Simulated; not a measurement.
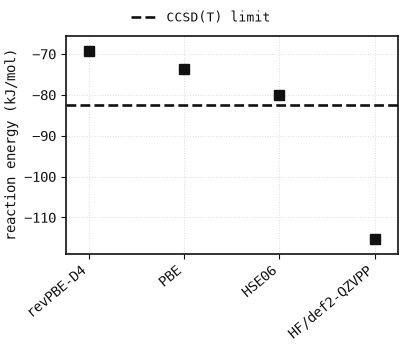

Electronic reaction energy of CH₇ClSiSn (C[SiH](Cl)[SnH3]) + HBr (Br) → SnH₃Br ([Br][SnH3]) + CH₅ClSi (C[SiH2]Cl) (SMILES in brackets) at several levels (functionals in def2-TZVPP unless a basis is named), isolated molecules at PBE0-D4 triple-zeta geometries, minima by their frequencies, no zero-point or thermal terms. The line is frozen-core CCSD(T) at the basis limit (MP2 extrapolated from triple and quadruple zeta, plus CCSD(T) less MP2 in a smaller set). No dispersion term is added to PBE and HSE06. Core potentials past Kr. The limit lies 4.4 kJ/mol from CCSD(T)/def2-TZVPP, so the line itself is uncertain by a part of that.

What do zero-point energy and temperature add?

Answer. Zero-point change 6.6 kJ/mol; at 298.15 K and 1 bar the CCSD(T) limit plus thermal terms gives an enthalpy of reaction of −80.2 and a free energy of −79.9 kJ/mol (harmonic PBE0-D4 modes, ideal gas).

Which level comes closest to the line (CCSD(T) limit), and which misses most?

Answer. Closest HSE06 (−80.1 kJ/mol), against −82.6 kJ/mol; farthest HF/def2-QZVPP (−115.3 kJ/mol).

Caveats: no scalar relativity up to krypton; outer-core shells are correlated without core-valence functions, which makes the correlated values less sure; spin-orbit coupling is left out, and with Sn it can shift these values.
